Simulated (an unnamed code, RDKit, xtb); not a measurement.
**C4H12SSi: ranking a sample of isomers**

Which of a sample of isomers of C4H12SSi is the most stable in the gas at 298.15 K, and what are its properties? The sample is small against all isomers, and the most stable one of this formula need not be in it.

Plan: many cheap relaxations first (GFN2-xTB), then density-functional screening, relaxation at PBE-D3(BJ)/def2-SVP, vibrations (at GFN2-xTB) and a final energy. The numbers are computed, not measured.

## Step 1: Possible bonding patterns

Isomers were taken from a list of plausible structures; this is a sample, not all of them. That gives 12 candidates.

| label | SMILES | spin |
| --- | --- | --- |
| c055 | CC(C)([SiH3])CS | singlet |
| c086 | CSCCC[SiH3] | singlet |
| c367 | C[SiH2]CCCS | singlet |
| c422 | CS[SiH2]C(C)C | singlet |
| c443 | CC[Si@H](C)SC | singlet |
| c448 | CC(C)(C)S[SiH3] | singlet |
| c555 | CC[C@H](C)S[SiH3] | singlet |
| c571 | C[C@H](C[SiH3])CS | singlet |
| c654 | CC(C)CS[SiH3] | singlet |
| c662 | C[SiH2][C@H](C)SC | singlet |
| c797 | CCCC[SiH2]S | singlet |
| c924 | CCC[SiH2]SC | singlet |

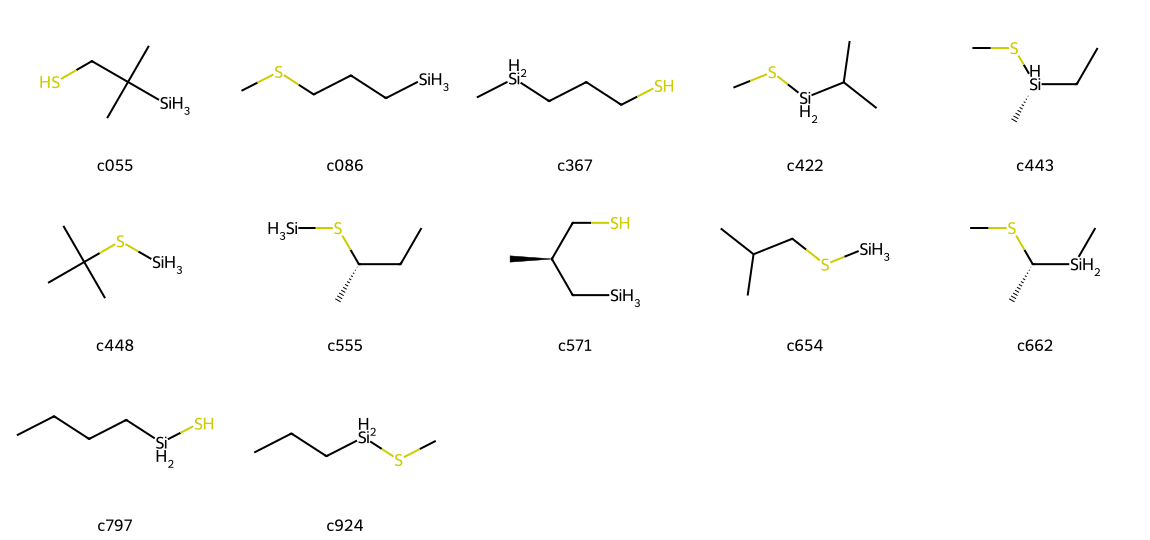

Structural formulas of the candidates.

Candidates are built by distance geometry, with a force field where one applies, in up to four conformers (letters a to d).

## Step 2: Cheap relaxation of all starts

All 43 starts are relaxed the same way. One of them, c797a (taken from a list of plausible isomers, embedded by distance geometry and MMFF94), in full:

Input file start.xyz:

```xyz
18
c797a
C      1.216235     2.160212     0.055363
C      0.941771     0.794164     0.617425
C      0.576217    -0.215422    -0.473933
C      0.206371    -1.593116     0.112264
S      3.003492    -3.078262    -0.805884
Si     1.560543    -2.642977     0.799832
H      1.431612     2.908711     0.876724
H      2.017829     2.166901    -0.617490
H      0.312697     2.570816    -0.454434
H      1.778625     0.475609     1.217162
H      0.120495     0.852241     1.421037
H      1.382789    -0.293388    -1.167992
H     -0.330936     0.175132    -1.005303
H     -0.553779    -1.497679     0.824964
H     -0.295514    -2.176754    -0.703369
H      2.271793    -1.972099     1.906218
H      1.025863    -3.949097     1.242536
H      3.440000    -1.852553    -0.958112
```

Run with:

```
xtb start.xyz --gfn 2 --opt
```

The log of the run, cut to the lines that bear on the results:

```text
* xtb version 6.7.1
[...]
          :  # basis functions                  48          :
[...]
          :  # electrons                        38          :
[...]
          :  Hamiltonian                  GFN2-xTB          :
[...]
          :  net charge                          0          :
          :  unpaired electrons                  0          :
[...]
   *** convergence criteria satisfied after 13 iterations ***
[...]
   *** GEOMETRY OPTIMIZATION CONVERGED AFTER 19 ITERATIONS ***
[...]
   *** convergence criteria satisfied after 3 iterations ***
[...]
         ::                     SUMMARY                     ::
         :::::::::::::::::::::::::::::::::::::::::::::::::::::
         :: total energy             -19.684827187183 Eh    ::
         :: gradient norm              0.000708333382 Eh/a0 ::
         :: HOMO-LUMO gap              4.790636267676 eV    ::
         ::.................................................::
         :: SCC energy               -19.925263415989 Eh    ::
         :: -> isotropic ES            0.023727857486 Eh    ::
         :: -> anisotropic ES          0.004255662720 Eh    ::
         :: -> anisotropic XC          0.009121696781 Eh    ::
         :: -> dispersion             -0.012689788955 Eh    ::
         :: repulsion energy           0.240436228805 Eh    ::
         :: add. restraining           0.000000000000 Eh    ::
         :: total charge              -0.000000000000 e     ::
         :::::::::::::::::::::::::::::::::::::::::::::::::::::
[...]
        19        2.0000           -0.3761626             -10.2359 (HOMO)
        20                         -0.2001100              -5.4453 (LUMO)
[...]
     #   Z          covCN         q      C6AA      α(0)
     1   6          3.752    -0.102    22.503     6.765
     2   6          3.800    -0.056    21.578     6.614
     3   6          3.808    -0.053    21.516     6.603
     4   6          3.699    -0.150    23.575     6.944
     5  16          1.798    -0.413   159.322    21.245
     6  14          3.596     0.494    98.301    19.046
     7   1          0.925     0.036     2.505     2.475
     8   1          0.925     0.033     2.546     2.495
     9   1          0.925     0.035     2.510     2.477
    10   1          0.924     0.028     2.611     2.527
    11   1          0.924     0.030     2.590     2.517
    12   1          0.924     0.023     2.686     2.563
    13   1          0.924     0.031     2.578     2.511
    14   1          0.924     0.016     2.796     2.615
[...]
     #   Z sym  total        # sym  WBO       # sym  WBO       # sym  WBO
 ---------------------------------------------------------------------------
     1   6      3.997 --     2      1.019     8      0.988     7      0.987
                             9      0.987
     2   6      3.998 --     1      1.019     3      1.011    11      0.978
                            10      0.973
     3   6      3.997 --     4      1.018     2      1.011    12      0.975
                            13      0.974
     4   6      3.984 --     3      1.018    14      0.985    15      0.976
                             6      0.886
     5  16      2.047 --     6      0.972    18      0.948
     6  14      3.678 --     5      0.972    17      0.888     4      0.886
                            16      0.882
     7   1      0.998 --     1      0.987
     8   1      0.999 --     1      0.988
[...]
molecular dipole:
                 x           y           z       tot (Debye)
 q only:       -0.595       0.438       0.429
   full:       -0.991       0.666       0.442       3.235
molecular quadrupole (traceless):
[...]
          | TOTAL ENERGY              -19.684827187183 Eh   |
          | GRADIENT NORM               0.000708333382 Eh/α |
          | HOMO-LUMO GAP               4.790636267676 eV   |
           -------------------------------------------------
[...]
```

## Step 3: Distinct minima at GFN2-xTB

43 of the 43 relaxations converged. 43 distinct structures remain, the lowest 22 here:

| label | start | SMILES after | spin | energy (kcal/mol) |
| --- | --- | --- | --- | --- |
| c448a | drawn | CC(C)(C)S[SiH3] | singlet | 0.0 |
| c654b | drawn | CC(C)CS[SiH3] | singlet | 1.2 |
| c555a | drawn | CC[C@H](C)S[SiH3] | singlet | 2.0 |
| c654d | drawn | CC(C)CS[SiH3] | singlet | 2.1 |
| c555c | drawn | CC[C@H](C)S[SiH3] | singlet | 2.3 |
| c654a | drawn | CC(C)CS[SiH3] | singlet | 2.3 |
| c555d | drawn | CC[C@H](C)S[SiH3] | singlet | 2.3 |
| c654c | drawn | CC(C)CS[SiH3] | singlet | 2.4 |
| c555b | drawn | CC[C@H](C)S[SiH3] | singlet | 2.6 |
| c797a | drawn | CCCC[SiH2]S | singlet | 5.9 |
| c797b | drawn | CCCC[SiH2]S | singlet | 6.0 |
| c797c | drawn | CCCC[SiH2]S | singlet | 6.2 |
| c797d | drawn | CCCC[SiH2]S | singlet | 7.5 |
| c924c | drawn | CCC[SiH2]SC | singlet | 10.6 |
| c924d | drawn | CCC[SiH2]SC | singlet | 12.0 |
| c422a | drawn | CS[SiH2]C(C)C | singlet | 12.0 |
| c924a | drawn | CCC[SiH2]SC | singlet | 12.1 |
| c422c | drawn | CS[SiH2]C(C)C | singlet | 12.6 |
| c924b | drawn | CCC[SiH2]SC | singlet | 12.6 |
| c422b | drawn | CS[SiH2]C(C)C | singlet | 12.9 |
| c443a | drawn | CC[Si@H](C)SC | singlet | 17.5 |
| c443b | drawn | CC[Si@H](C)SC | singlet | 18.2 |

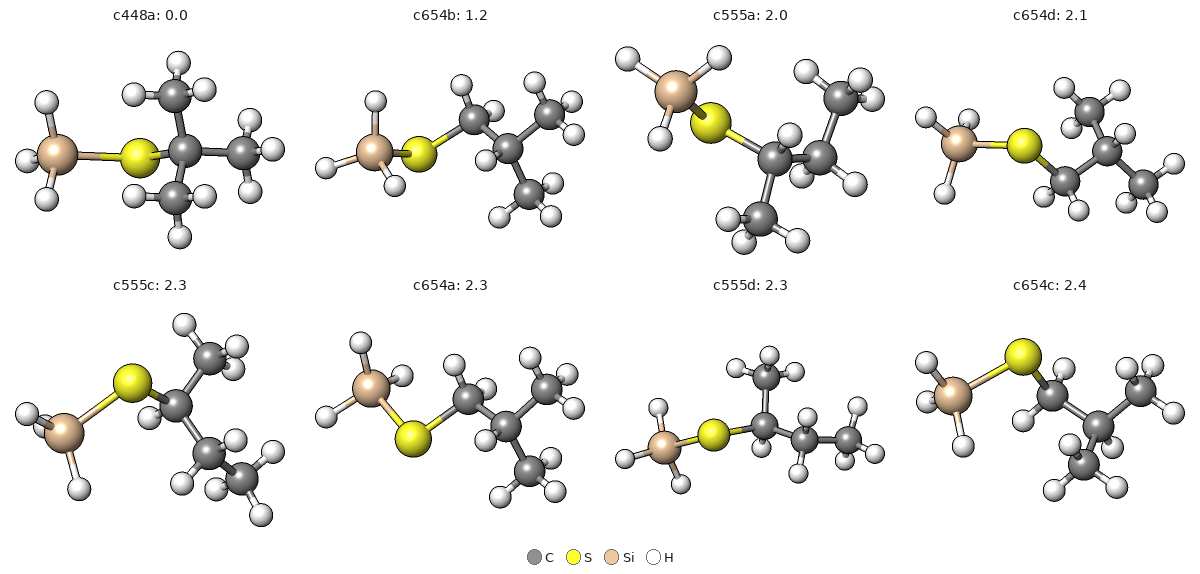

The 8 lowest minima that did not fall apart, with their GFN2-xTB energies in kcal/mol.

## Step 4: Screening with a density functional

A choice of the minima (the low ones first, few conformers of a pattern, up to a cap) and the lowest that fell apart get a single point at r2SCAN-D4/def2-SVP on the tight-binding geometry, and one at HF/STO-3G for comparison. The lowest singlets are also tried as triplets at the same geometry (label ending in t). Within 30 kcal/mol but not screened, among others: c654a, c555d, c654c, c555b, c797c, c797d, c924a, c924b, c422b, c443c and 9 more. The first, c448a:

Input file input.yaml:

```yaml
basis:
  gaussian: {orbitals: def2-SVP}
crystal:
  periodic: [false, false, false]
  atoms:
    - {symbol: C, position_ang: [0.342309, 0.686407, -0.968339]}
    - {symbol: C, position_ang: [1.841567, 0.767675, -0.723293]}
    - {symbol: C, position_ang: [2.617540, 0.750016, -2.032275]}
    - {symbol: C, position_ang: [2.182656, 2.017995, 0.080720]}
    - {symbol: S, position_ang: [2.380630, -0.661818, 0.345960]}
    - {symbol: Si, position_ang: [1.946218, -2.458465, -0.720884]}
    - {symbol: H, position_ang: [0.007220, 1.577244, -1.498298]}
    - {symbol: H, position_ang: [-0.193822, 0.623180, -0.023987]}
    - {symbol: H, position_ang: [0.090821, -0.184224, -1.570442]}
    - {symbol: H, position_ang: [2.349023, -0.115278, -2.634408]}
    - {symbol: H, position_ang: [3.687445, 0.721526, -1.838512]}
    - {symbol: H, position_ang: [2.392798, 1.649124, -2.604456]}
    - {symbol: H, position_ang: [1.658263, 2.009130, 1.032957]}
    - {symbol: H, position_ang: [1.894693, 2.909924, -0.472352]}
    - {symbol: H, position_ang: [3.250418, 2.057153, 0.281409]}
    - {symbol: H, position_ang: [0.514610, -2.561751, -0.983685]}
    - {symbol: H, position_ang: [2.685794, -2.493470, -1.978974]}
    - {symbol: H, position_ang: [2.406188, -3.471708, 0.210165]}
hamiltonian: {xc: r2scan, dispersion: d4}
scf: {lower_state_search: "off"}
```

Run with:

```
dft run input.yaml --threads 4 --pin off --max-ram 7830MiB --events-out events.jsonl --progress --plain --runs-dir runs
```

The log of the run, cut to the lines that bear on the results:

```text
Warning: RAYON_NUM_THREADS=4 ignored (pool sized by the plan → 4); use --threads N
Functional definition: r2SCAN
  name "r2SCAN"
[...]
1729 factors; their error is unknown
[...]
mean field -23044.33962165 eV, -846.8638610814 hartree, gradient 4.6e-6 eV, S^2 0.000000; 0 other end points of the search recorded, 0 dependent functions left out
reference -23044.33963368 eV, -846.8638615232 hartree; 33, 33 occupied and 119, 119 virtual orbitals, 1729 factors
Total energy: -23044.46764137 eV, -846.8685657193 hartree
Checks for a lower state left out: stability, starts, cluster_reference, orbital_swaps, neighbouring_geometries, increment
```

It took 2.3 s on 4 threads of Arm Neoverse V1, shared host; peak memory 0.21 GiB.

Relative energies in kcal/mol, each column from its lowest structure that stays in one piece:

| label | SMILES | spin | GFN2-xTB | HF/STO-3G | r2SCAN-D4/def2-SVP |
| --- | --- | --- | --- | --- | --- |
| c443b | CC[Si@H](C)SC | singlet | 18.2 | 0.0 | 0.0 |
| c443a | CC[Si@H](C)SC | singlet | 17.5 | 0.1 | 0.4 |
| c797a | CCCC[SiH2]S | singlet | 5.9 | 12.4 | 5.8 |
| c797b | CCCC[SiH2]S | singlet | 6.0 | 11.7 | 6.7 |
| c924d | CCC[SiH2]SC | singlet | 12.0 | 10.6 | 9.6 |
| c422a | CS[SiH2]C(C)C | singlet | 12.0 | 11.3 | 10.6 |
| c924c | CCC[SiH2]SC | singlet | 10.6 | 10.7 | 10.9 |
| c422c | CS[SiH2]C(C)C | singlet | 12.6 | 11.8 | 11.3 |
| c448a | CC(C)(C)S[SiH3] | singlet | 0.0 | 20.7 | 13.0 |
| c555a | CC[C@H](C)S[SiH3] | singlet | 2.0 | 19.1 | 14.7 |
| c654b | CC(C)CS[SiH3] | singlet | 1.2 | 17.9 | 15.3 |
| c555c | CC[C@H](C)S[SiH3] | singlet | 2.3 | 19.8 | 15.5 |
| c654d | CC(C)CS[SiH3] | singlet | 2.1 | 19.3 | 15.8 |
| c571c | C[C@H](C[SiH3])CS | singlet | 24.6 | 32.0 | 30.8 |
| c055c | CC(C)([SiH3])CS | singlet | 24.6 | 36.2 | 31.8 |
| c055b | CC(C)([SiH3])CS | singlet | 24.2 | 36.6 | 31.9 |
| c443bt | CC[Si@H](C)SC | triplet | – | – | 125.1 |
| c797at | CCCC[SiH2]S | triplet | – | – | 140.3 |

Measured from c443b, GFN2-xTB misplaces c654b by 32 kcal/mol against r2SCAN-D4/def2-SVP, so minima dropped on its energies alone could hide the lowest isomer.

## Step 5: Refinement at PBE-D3(BJ)/def2-SVP

6 candidates are relaxed at PBE-D3(BJ)/def2-SVP (chosen among the lowest in one piece, one conformer a pattern). The first, c443b:

Input file input.yaml:

```yaml
crystal:
  periodic: [false, false, false]
  atoms:
    - symbol: C
      position_ang: [-1.643143, 1.767156, -2.439298]
    - symbol: C
      position_ang: [-1.426911, 0.373438, -1.858075]
    - symbol: C
      position_ang: [0.823305, 1.321174, 0.143795]
    - symbol: C
      position_ang: [3.238762, -0.133212, -2.152683]
    - symbol: S
      position_ang: [1.651081, 0.311952, -2.921913]
    - symbol: Si
      position_ang: [0.339035, 0.086100, -1.219925]
    - symbol: H
      position_ang: [-0.948252, 1.947323, -3.256615]
    - symbol: H
      position_ang: [-1.487941, 2.531143, -1.680688]
    - symbol: H
      position_ang: [-2.657087, 1.870937, -2.822295]
    - symbol: H
      position_ang: [-2.129135, 0.208669, -1.040248]
    - symbol: H
      position_ang: [-1.659968, -0.368254, -2.622655]
    - symbol: H
      position_ang: [0.513851, -1.292602, -0.743531]
    - symbol: H
      position_ang: [1.788703, 1.075450, 0.578058]
    - symbol: H
      position_ang: [0.094362, 1.319171, 0.948457]
    - symbol: H
      position_ang: [0.887227, 2.334469, -0.245406]
    - symbol: H
      position_ang: [3.157759, -1.110952, -1.688785]
    - symbol: H
      position_ang: [3.976678, -0.158235, -2.947099]
    - symbol: H
      position_ang: [3.512397, 0.616198, -1.417156]
basis:
  gaussian:
    orbitals: def2-SVP
hamiltonian:
  xc: pbe
  dispersion: d3bj
scf:
  lower_state_search: off
relax:
  f_tol: 0.006
```

Run with:

```
dft run input.yaml --threads 4 --pin off --max-ram 7830MiB --events-out events.jsonl --progress --plain --runs-dir runs
```

The log of the run, cut to the lines that bear on the results:

```text
Warning: RAYON_NUM_THREADS=4 ignored (pool sized by the plan → 4); use --threads N
[...]
Functional definition: PBE
  name "PBE"
[...]
1729 factors; their error is unknown
[...]
mean field -23033.83736091 eV, -846.4779101175 hartree, gradient 5.7e-6 eV, S^2 0.000000; 0 other end points of the search recorded, 0 dependent functions left out
[...]
reference -23033.83740307 eV, -846.4779116672 hartree; 33, 33 occupied and 119, 119 virtual orbitals, 1729 factors
relax step   1: F+E_penalty+E_count = -23034.30369218 eV  Δ(F+E_penalty+E_count) = +0.000e0 eV  max|allowed force component| = 6.943e-1 eV/Å  Δτ_max = 0.0000 Å  (20 SCF iters, accepted)
[...]
relax step   3: F+E_penalty+E_count = -23034.43941086 eV  Δ(F+E_penalty+E_count) = -1.012e-2 eV  max|allowed force component| = 1.393e-1 eV/Å  Δτ_max = 0.0636 Å  (19 SCF iters, accepted)
[...]
Atom 9 at    -2.125677     0.198599    -1.024802 Å, force     0.000391    -0.000187    -0.000370 eV/Å
Atom 10 at    -1.645718    -0.390488    -2.626721 Å, force     0.000094     0.000260     0.000039 eV/Å
Atom 11 at     0.419052    -1.330381    -0.647515 Å, force    -0.000052     0.000725     0.000119 eV/Å
Atom 12 at     1.839763     1.105563     0.508028 Å, force    -0.001142     0.000738    -0.000235 eV/Å
Atom 13 at     0.122169     1.213362     1.002556 Å, force     0.000600     0.000213    -0.001362 eV/Å
Atom 14 at     0.773415     2.336988    -0.245153 Å, force     0.000229    -0.001228     0.000929 eV/Å
Atom 15 at     3.249933    -1.106031    -1.642010 Å, force     0.000103     0.001858    -0.001340 eV/Å
Atom 16 at     4.001152    -0.155627    -2.971715 Å, force    -0.000139    -0.000367     0.000541 eV/Å
Atom 17 at     3.545066     0.669154    -1.440454 Å, force    -0.000585    -0.001950    -0.001929 eV/Å
Dipole moment:     0.035101     0.061749     0.277376 e Å
Checks for a lower state left out: stability, starts, cluster_reference, orbital_swaps, neighbouring_geometries, increment
```

Wall time 17 s (4 threads of Arm Neoverse V1, shared host); peak memory 0.2 GiB.

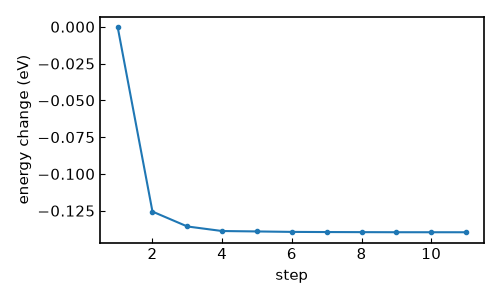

Energy along the run, all evaluated steps.

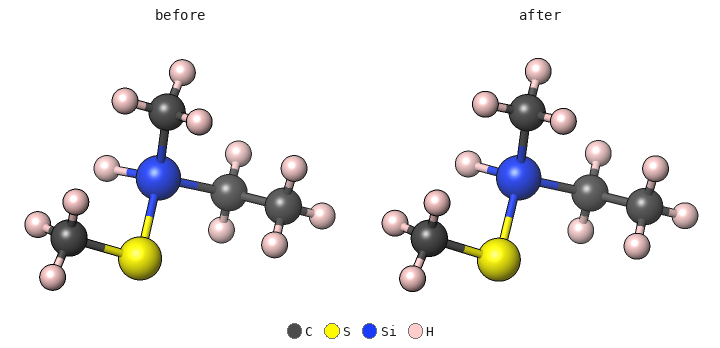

Before and after, at one scale.

After the run. Some bond lengths: C1–C2 1.535 Å, C4–S5 1.837 Å, C2–Si6 1.895 Å, C3–Si6 1.891 Å, S5–Si6 2.168 Å, C1–H7 1.109 Å, C1–H8 1.110 Å, C1–H9 1.110 Å, C2–H10 1.113 Å, C2–H11 1.112 Å, Si6–H12 1.511 Å, C3–H13 1.109 Å, C3–H14 1.110 Å, C3–H15 1.109 Å, C4–H16 1.108 Å, C4–H17 1.106 Å. Some angles: C1–C2–Si6 114.8°, C4–S5–Si6 100.4°, C2–Si6–C3 112.0°, C2–Si6–S5 105.6°, C3–Si6–S5 111.4°, C1–C2–H10 110.8°, C1–C2–H11 110.8°, Si6–C2–H10 106.9°, Si6–C2–H11 107.4°, C2–C1–H7 111.4°.

## Step 6: After refinement

| label | spin | r2SCAN-D4/def2-SVP (kcal/mol) | PBE-D3(BJ)/def2-SVP, relaxed (kcal/mol) | time |
| --- | --- | --- | --- | --- |
| c443b | singlet | 0.0 | 0.0 | 17 s |
| c797a | singlet | 5.8 | 4.8 | 13 s |
| c924d | singlet | 9.6 | 8.8 | 16 s |
| c422a | singlet | 10.6 | 9.4 | 14 s |
| c448a | singlet | 13.0 | 12.5 | 11 s |
| c555a | singlet | 14.7 | 13.5 | 14 s |

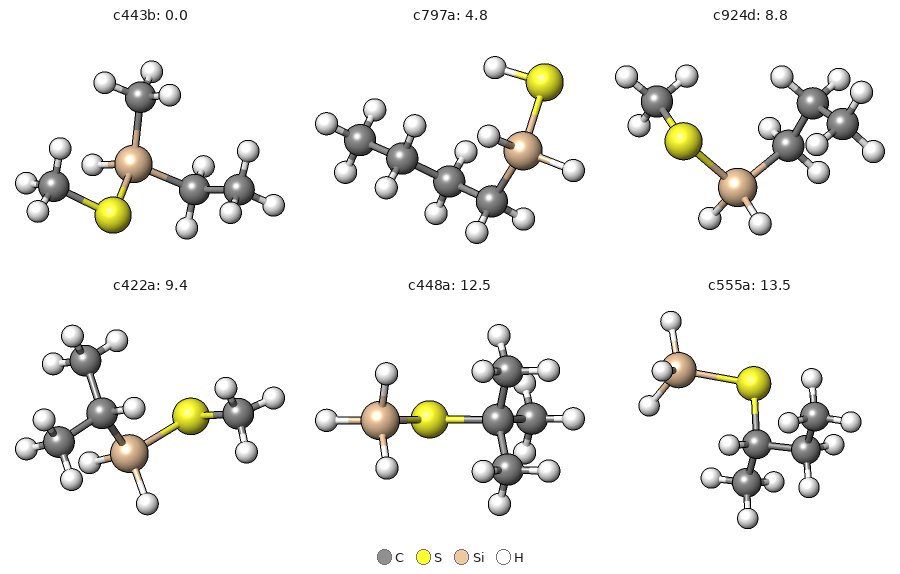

The relaxed structures, with energies at PBE-D3(BJ)/def2-SVP in kcal/mol.

## Step 7: Harmonic analysis of the finalists

The lowest few in one piece go on as finalists (c448a, c555a drop out). In this search the thermal terms come from GFN2-xTB at its own nearest minimum. The first, c443b:

Input file start.xyz:

```xyz
18
c443b
C     -1.643939     1.794056    -2.449914
C     -1.424283     0.390706    -1.867449
C      0.812642     1.297231     0.137250
C      3.254094    -0.124454    -2.156163
S      1.629166     0.229065    -2.936870
Si     0.324549     0.067614    -1.213463
H     -0.953400     1.994996    -3.294271
H     -1.467748     2.584487    -1.691256
H     -2.679513     1.925085    -2.826139
H     -2.125677     0.198599    -1.024802
H     -1.645718    -0.390488    -2.626721
H      0.419052    -1.330381    -0.647515
H      1.839763     1.105563     0.508028
H      0.122169     1.213362     1.002556
H      0.773415     2.336988    -0.245153
H      3.249933    -1.106031    -1.642010
H      4.001152    -0.155627    -2.971715
H      3.545066     0.669154    -1.440454
```

Run with:

```
xtb start.xyz --gfn 2 --ohess tight
```

The log of the run, cut to the lines that bear on the results:

```text
* xtb version 6.7.1
[...]
          :  # basis functions                  48          :
[...]
          :  # electrons                        38          :
[...]
          :  Hamiltonian                  GFN2-xTB          :
[...]
          :  net charge                          0          :
          :  unpaired electrons                  0          :
[...]
   *** convergence criteria satisfied after 14 iterations ***
[...]
   *** GEOMETRY OPTIMIZATION CONVERGED AFTER 14 ITERATIONS ***
[...]
   *** convergence criteria satisfied after 3 iterations ***
[...]
         ::                     SUMMARY                     ::
         :::::::::::::::::::::::::::::::::::::::::::::::::::::
         :: total energy             -19.665304303567 Eh    ::
         :: gradient norm              0.000122128684 Eh/a0 ::
         :: HOMO-LUMO gap              4.410157980469 eV    ::
         ::.................................................::
         :: SCC energy               -19.916082080690 Eh    ::
         :: -> isotropic ES            0.024765441847 Eh    ::
         :: -> anisotropic ES          0.004321232632 Eh    ::
         :: -> anisotropic XC          0.010769770663 Eh    ::
         :: -> dispersion             -0.012604586153 Eh    ::
         :: repulsion energy           0.250777777123 Eh    ::
         :: add. restraining           0.000000000000 Eh    ::
         :: total charge              -0.000000000000 e     ::
         :::::::::::::::::::::::::::::::::::::::::::::::::::::
[...]
        19        2.0000           -0.3582778              -9.7492 (HOMO)
        20                         -0.1962076              -5.3391 (LUMO)
[...]
molecular dipole:
                 x           y           z       tot (Debye)
 q only:        0.019      -0.129       0.768
   full:        0.034      -0.047       1.106       2.815
molecular quadrupole (traceless):
[...]
          | TOTAL ENERGY              -19.665304303587 Eh   |
          | TOTAL ENTHALPY            -19.504864063105 Eh   |
          | TOTAL FREE ENERGY         -19.552655335157 Eh   |
          | GRADIENT NORM               0.000121950039 Eh/α |
[...]
```

## Step 8: Thermal terms of the finalists

As xtb prints them, at 298.15 K, with its own treatment of low modes:

| label | SMILES | spin | lowest mode (cm⁻¹) | zero-point (kcal/mol) | G − E (kcal/mol) |
| --- | --- | --- | --- | --- | --- |
| c443b | CC[Si@H](C)SC | singlet | 35 | 93.4 | 70.7 |
| c797a | CCCC[SiH2]S | singlet | 38 | 92.1 | 70.1 |
| c924d | CCC[SiH2]SC | singlet | 42 | 93.0 | 70.9 |
| c422a | CS[SiH2]C(C)C | singlet | 35 | 92.8 | 70.7 |

[end of part 1 of 2]
